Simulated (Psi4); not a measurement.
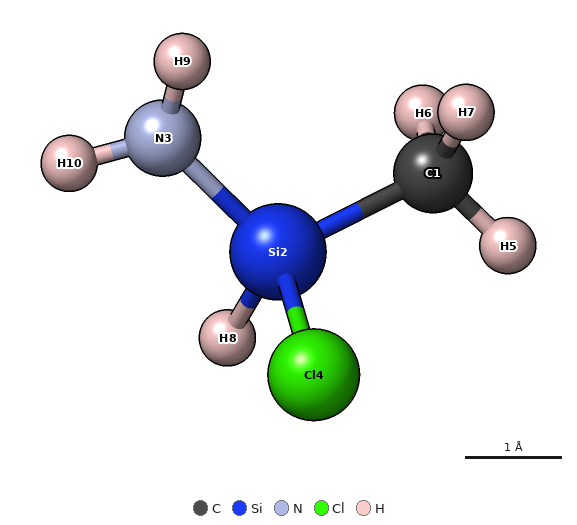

*The structure (ball-and-stick view, seen at a tilt; atoms are numbered from 1 in the order of the input).*

Bond lengths as drawn: Cl–Si 2.11 Å, C–H 1.10 Å, C–Si 1.86 Å, H–N 1.01 Å, H–Si 1.49 Å and N–Si 1.72 Å.

# Run report: CH$_{6}$ClNSi (charge −1), single-point calculation

CH$_{6}$ClNSi, charge −1, multiplicity 2, computed with PBE0/def2-SVPD, UKS (Psi4 1.11).

The geometry was optimised with PBE0/def2-SVPD.

Input (job.py):
```python
import psi4

psi4.set_memory(1600000000)
psi4.set_num_threads(1)
psi4.core.set_output_file('psi4.out', False)

molecule = psi4.geometry("""
-1 2
C     -0.928986     0.972001    -0.424590
Si    -0.061236    -0.632985    -0.062692
N      1.219140    -0.380625     1.058024
Cl     0.593650    -1.401286    -1.916298
H     -1.734608     0.821282    -1.156592
H     -1.361663     1.388958     0.496901
H     -0.228099     1.709138    -0.844143
H     -0.940784    -1.695785     0.489416
H      1.855547     0.398979     0.953002
H      1.677711    -1.167460     1.497893
symmetry c1
""")

psi4.set_options({
    'basis': 'def2-SVPD',
    'reference': 'uks',
})

e_tot, wfn = psi4.energy("pbe0", molecule=molecule, return_wfn=True)
print('E =', round(e_tot, 9))
```

Hardware: 1 thread of Intel Xeon @ 2.50GHz (Skylake/Cascade Lake), 96 GiB of memory available, shared host.

Command:
```bash
python job.py
```

The program's output:
```
=> Loading Basis Set <=

    Name: DEF2-SVPD
    Role: ORBITAL
    Keyword: BASIS

         ---------------------------------------------------------
                                   SCF
                              UKS Reference
                        1 Threads,   1525 MiB Core
         ---------------------------------------------------------

  ==> Geometry <==

    Molecular point group: c1
    Full point group: C1

    Geometry (in Angstrom), charge = -1, multiplicity = 2:

       Center              X                  Y                   Z               Mass
    ------------   -----------------  -----------------  -----------------  -----------------
         C           -1.184074287928     1.592131007528     0.181715163130    12.000000000000
         SI          -0.316324287928    -0.012854992472     0.543613163130    27.976926534650
         N            0.964051712072     0.239505007528     1.664329163130    14.003074004430
         CL           0.338561712072    -0.781155992472    -1.309992836870    34.968852682000
         H           -1.989696287928     1.441412007528    -0.550286836870     1.007825032230
         H           -1.616751287928     2.009088007528     1.103206163130     1.007825032230
         H           -0.483187287928     2.329268007528    -0.237837836870     1.007825032230
         H           -1.195872287928    -1.075654992472     1.095721163130     1.007825032230
         H            1.600458712072     1.019109007528     1.559307163130     1.007825032230
         H            1.422622712072    -0.547329992472     2.104198163130     1.007825032230

  Running in c1 symmetry.

  Rotational constants: A =      0.19201  B =      0.10600  C =      0.07660 [cm^-1]
  Rotational constants: A =   5756.25808  B =   3177.94307  C =   2296.36120 [MHz]
  Nuclear repulsion =  220.143797825789164

  Charge       = -1
  Multiplicity = 2
  Electrons    = 51
  Nalpha       = 26
  Nbeta        = 25

  ==> Algorithm <==

  SCF Algorithm Type is DF.
  DIIS enabled.
  MOM disabled.
  Fractional occupation disabled.
  Guess Type is SAD.
  Energy threshold   = 1.00e-06
  Density threshold  = 1.00e-06
  Integral threshold = 1.00e-12

  ==> Primary Basis <==

  Basis Set: DEF2-SVPD
    Blend: DEF2-SVPD
    Number of shells: 61
    Number of basis functions: 139
    Number of Cartesian functions: 147
    Spherical Harmonics?: true
    Max angular momentum: 2

  ==> DFT Potential <==

   => LibXC <=

    Version 7.1.2

   => Composite Functional: PBE0 <=

    PBE0 Hyb-GGA Exchange-Correlation Functional

    Deriv               =              1
    GGA                 =           TRUE
    Meta                =          FALSE

    Exchange Hybrid     =           TRUE
    MP2 Hybrid          =          FALSE

   => Exchange Functionals <=

    0.7500   Perdew, Burke & Ernzerhof

   => Exact (HF) Exchange <=

    0.2500               HF

   => Correlation Functionals <=

    1.0000   Perdew, Burke & Ernzerhof

   => LibXC Density Thresholds  <==

    XC_HYB_GGA_XC_PBEH:  1.00E-15

   => Molecular Quadrature <=

    Radial Scheme          =       TREUTLER
    Pruning Scheme         =           NONE
    Nuclear Scheme         =       TREUTLER

    Blocking Scheme        =         OCTREE
    BS radius alpha        =              1
    Pruning alpha          =              1
    Radial Points          =             75
    Spherical Points       =            302
    Total Points           =         215927
    Total Blocks           =           1632
    Max Points             =            256
    Max Functions          =            137
    Weights Tolerance      =       1.00E-15

   => Loading Basis Set <=

    Name: (DEF2-SVPD AUX)
    Role: JKFIT
    Keyword: DF_BASIS_SCF

  ==> Integral Setup <==

  DFHelper Memory: AOs need 0.080 GiB; user supplied 0.385 GiB.
  SCF_SUBTYPE=INCORE selected. In-core MEM_DF algorithm will be used.
  Using in-core AOs.

  ==> MemDFJK: Density-Fitted J/K Matrices <==

    J tasked:                   Yes
    K tasked:                   Yes
    wK tasked:                   No
    Memory [MiB]:               393
    Algorithm:                 Core
    Schwarz Cutoff:           1E-12
    Mask sparsity (%):       0.7350
    Fitting Condition:        1E-10

   => Auxiliary Basis Set <=

  Basis Set: (DEF2-SVPD AUX)
    Blend: DEF2-UNIVERSAL-JKFIT
    Number of shells: 162
    Number of basis functions: 516
    Number of Cartesian functions: 612
    Spherical Harmonics?: true
    Max angular momentum: 4

  Cached 100.0% of DFT collocation blocks in 0.733 [GiB].

  Minimum eigenvalue in the overlap matrix is 2.3323136232E-04.
  Reciprocal condition number of the overlap matrix is 2.5260349661E-05.
    Using symmetric orthogonalization.

  ==> Pre-Iterations <==

  SCF Guess: Superposition of Atomic Densities via on-the-fly atomic UHF (no occupation information).

   -------------------------
    Irrep   Nso     Nmo
   -------------------------
     A        139     139
   -------------------------
    Total     139     139
   -------------------------

  ==> Iterations <==

                           Total Energy        Delta E     RMS |[F,P]|

   @DF-UKS iter SAD:  -845.09195655306166   -8.45092e+02   0.00000e+00
   @DF-UKS iter   1:  -844.99225309686631    9.97035e-02   6.95220e-03 DIIS/ADIIS
   @DF-UKS iter   2:  -844.33883620517770    6.53417e-01   1.02915e-02 DIIS/ADIIS
   @DF-UKS iter   3:  -845.49856850793753   -1.15973e+00   1.34068e-03 DIIS/ADIIS
   @DF-UKS iter   4:  -845.51488844657399   -1.63199e-02   8.73495e-04 DIIS/ADIIS
   @DF-UKS iter   5:  -845.52367633708059   -8.78789e-03   1.55188e-04 DIIS/ADIIS
   @DF-UKS iter   6:  -845.52434307225656   -6.66735e-04   7.42000e-05 DIIS
   @DF-UKS iter   7:  -845.52468074886144   -3.37677e-04   2.59396e-05 DIIS
   @DF-UKS iter   8:  -845.52484184980267   -1.61101e-04   1.76758e-05 DIIS
   @DF-UKS iter   9:  -845.52488061131476   -3.87615e-05   6.93362e-06 DIIS
   @DF-UKS iter  10:  -845.52488986731112   -9.25600e-06   3.22072e-06 DIIS
   @DF-UKS iter  11:  -845.52489099341688   -1.12611e-06   1.43851e-06 DIIS
   @DF-UKS iter  12:  -845.52489119027189   -1.96855e-07   6.63871e-07 DIIS
  Energy and wave function converged.

  ==> Post-Iterations <==

   Electrons on quadrature grid:
      Nalpha   =   26.0000158206 ; deviation = 1.582e-05
      Nbeta    =   24.9999984681 ; deviation = -1.532e-06
      Ntotal   =   51.0000142887 ; deviation = 1.429e-05

   @Spin Contamination Metric:   4.296338469E-04
   @S^2 Expected:                7.500000000E-01
   @S^2 Observed:                7.504296338E-01
   @S   Expected:                5.000000000E-01
   @S   Observed:                5.000000000E-01

    Orbital Energies [Eh]
    ---------------------

    Alpha Occupied:

       1A   -101.524348     2A    -66.134701     3A    -14.218275
       4A    -10.079672     5A     -9.372781     6A     -7.111163
       7A     -7.106083     8A     -7.106022     9A     -5.215569
      10A     -3.555555    11A     -3.552569    12A     -3.551761
      13A     -0.712840    14A     -0.681069    15A     -0.571700
      16A     -0.387522    17A     -0.350222    18A     -0.293547
      19A     -0.282970    20A     -0.257550    21A     -0.231454
      22A     -0.218681    23A     -0.184257    24A     -0.168258
      25A     -0.127454    26A      0.097414

    Alpha Virtual:

      27A      0.150618    28A      0.160124    29A      0.166120
      30A      0.196313    31A      0.200047    32A      0.207482
      33A      0.216394    34A      0.219666    35A      0.231602
      36A      0.237916    37A      0.246559    38A      0.260345
      39A      0.275427    40A      0.282569    41A      0.292744
      42A      0.306188    43A      0.326482    44A      0.331234
      45A      0.349303    46A      0.367210    47A      0.376785
      48A      0.390741    49A      0.406965    50A      0.413376
      51A      0.416964    52A      0.424792    53A      0.443584
      54A      0.455318    55A      0.459081    56A      0.470516
      57A      0.485939    58A      0.488702    59A      0.497029
      60A      0.501493    61A      0.503194    62A      0.517791
      63A      0.530640    64A      0.534213    65A      0.539696
      66A      0.555105    67A      0.561161    68A      0.574890
      69A      0.580681    70A      0.607431    71A      0.617380
      72A      0.625130    73A      0.638573    74A      0.654399
      75A      0.665176    76A      0.705446    77A      0.733503
      78A      0.741516    79A      0.772360    80A      0.798393
      81A      0.827196    82A      0.849600    83A      0.916326
      84A      0.934130    85A      0.963826    86A      0.986231
      87A      1.006185    88A      1.044435    89A      1.054991
      90A      1.058665    91A      1.090008    92A      1.119388
      93A      1.136423    94A      1.153635    95A      1.168611
      96A      1.178227    97A      1.181284    98A      1.188105
      99A      1.201158   100A      1.266719   101A      1.280079
     102A      1.314354   103A      1.324743   104A      1.335187
     105A      1.371110   106A      1.416093   107A      1.462826
     108A      1.570882   109A      1.664016   110A      1.718500
     111A      1.750652   112A      1.779554   113A      1.812461
     114A      1.835668   115A      1.938357   116A      1.947620
     117A      1.995315   118A      2.005405   119A      2.048153
     120A      2.060538   121A      2.101996   122A      2.172143
     123A      2.192502   124A      2.198177   125A      2.267061
     126A      2.363444   127A      2.392184   128A      2.491767
     129A      2.513071   130A      2.664515   131A      2.666797
     132A      2.826866   133A      2.830691   134A      2.945604
     135A      3.029122   136A      3.226415   137A      3.234219
     138A      3.412917   139A      3.668310

    Beta Occupied:

       1A   -101.524258     2A    -66.134568     3A    -14.216331
       4A    -10.078590     5A     -9.372631     6A     -7.111098
       7A     -7.106020     8A     -7.105905     9A     -5.215408
      10A     -3.555472    11A     -3.552190    12A     -3.551530
      13A     -0.709704    14A     -0.679997    15A     -0.569638
      16A     -0.385203    17A     -0.347096    18A     -0.291925
      19A     -0.281006    20A     -0.255917    21A     -0.230031
      22A     -0.217271    23A     -0.183050    24A     -0.167228
      25A     -0.125515

    Beta Virtual:

      26A      0.144403    27A      0.165358    28A      0.168305
      29A      0.180158    30A      0.205358    31A      0.208645
      32A      0.213516    33A      0.226387    34A      0.231420
      35A      0.239588    36A      0.245748    37A      0.257163
      38A      0.267521    39A      0.282163    40A      0.291556
      41A      0.299750    42A      0.313195    43A      0.330995
      44A      0.335911    45A      0.356747    46A      0.373984
      47A      0.382954    48A      0.398331    49A      0.413987
      50A      0.418912    51A      0.425321    52A      0.432092
      53A      0.451858    54A      0.460965    55A      0.466896
      56A      0.478014    57A      0.493167    58A      0.495203
      59A      0.503656    60A      0.509739    61A      0.510881
      62A      0.524813    63A      0.540965    64A      0.542798
      65A      0.547942    66A      0.560995    67A      0.567119
      68A      0.581343    69A      0.586069    70A      0.611799
      71A      0.623844    72A      0.632219    73A      0.643778
      74A      0.659611    75A      0.670947    76A      0.712187
      77A      0.739715    78A      0.746068    79A      0.776824
      80A      0.802782    81A      0.830650    82A      0.852204
      83A      0.918234    84A      0.937803    85A      0.967023
      86A      0.989646    87A      1.009794    88A      1.047209
      89A      1.058515    90A      1.062020    91A      1.093703
      92A      1.123429    93A      1.139199    94A      1.156425
      95A      1.170588    96A      1.180257    97A      1.183699
      98A      1.190382    99A      1.204244   100A      1.268616
     101A      1.284625   102A      1.316866   103A      1.327273
     104A      1.337694   105A      1.373471   106A      1.418552
     107A      1.464482   108A      1.573059   109A      1.666772
     110A      1.720595   111A      1.752420   112A      1.781900
     113A      1.814516   114A      1.837736   115A      1.940964
     116A      1.949457   117A      1.997528   118A      2.008643
     119A      2.050391   120A      2.062612   121A      2.105120
     122A      2.174523   123A      2.194464   124A      2.199465
     125A      2.270023   126A      2.366360   127A      2.395937
     128A      2.495586   129A      2.516131   130A      2.666025
     131A      2.668337   132A      2.830134   133A      2.833185
     134A      2.947832   135A      3.032947   136A      3.228238
     137A      3.236233   138A      3.416484   139A      3.672306

    Final Occupation by Irrep:
              A
    DOCC [    25 ]
    SOCC [     1 ]
    NA   [    26 ]
    NB   [    25 ]

  @DF-UKS Final Energy:  -845.52489119027189

   => Energetics <=

    Nuclear Repulsion Energy =            220.1437978257891643
    One-Electron Energy =               -1611.4433181067238365
    Two-Electron Energy =                 593.7857728266775439
    DFT Exchange-Correlation Energy =     -48.0111437360146596
    Empirical Dispersion Energy =           0.0000000000000000
    VV10 Nonlocal Energy =                  0.0000000000000000
    Total Energy =                       -845.5248911902718874

  UHF NO Occupations:
  HONO-2 :   24  A 1.9999485
  HONO-1 :   25  A 1.9999322
  HONO-0 :   26  A 1.0000000
  LUNO+0 :   27  A 0.0000678
  LUNO+1 :   28  A 0.0000515
  LUNO+2 :   29  A 0.0000339
  LUNO+3 :   30  A 0.0000195

Computation Completed

Properties will be evaluated at   0.000000,   0.000000,   0.000000 [a0]

Properties computed using the SCF density matrix

 Multipole Moments:

 ------------------------------------------------------------------------------------
     Multipole            Electronic (a.u.)      Nuclear  (a.u.)        Total (a.u.)
 ------------------------------------------------------------------------------------

 L = 1.  Multiply by 2.5417464519 to convert [e a0] to [Debye]
 Dipole X            :          2.2105791           -2.4405820           -0.2300030
 Dipole Y            :         -5.6659655            5.5663610           -0.0996045
 Dipole Z            :         -6.8955374            5.9632371           -0.9323004
 Magnitude           :                                                    0.9654048

 ------------------------------------------------------------------------------------

	total time  =         26 seconds =       0.43 minutes
```

Standard output:
```
E = -845.52489119
```

Results in brief:

| quantity | value |
| --- | --- |
| outcome | converged |
| total energy | −845.524891 hartree |
| basis functions | 139 |
| ⟨S²⟩ | 0.750 |
| wall time | 28 s |
| peak memory | 1 GiB |

Remarks:

Further notes kept with the run: unbound anion.
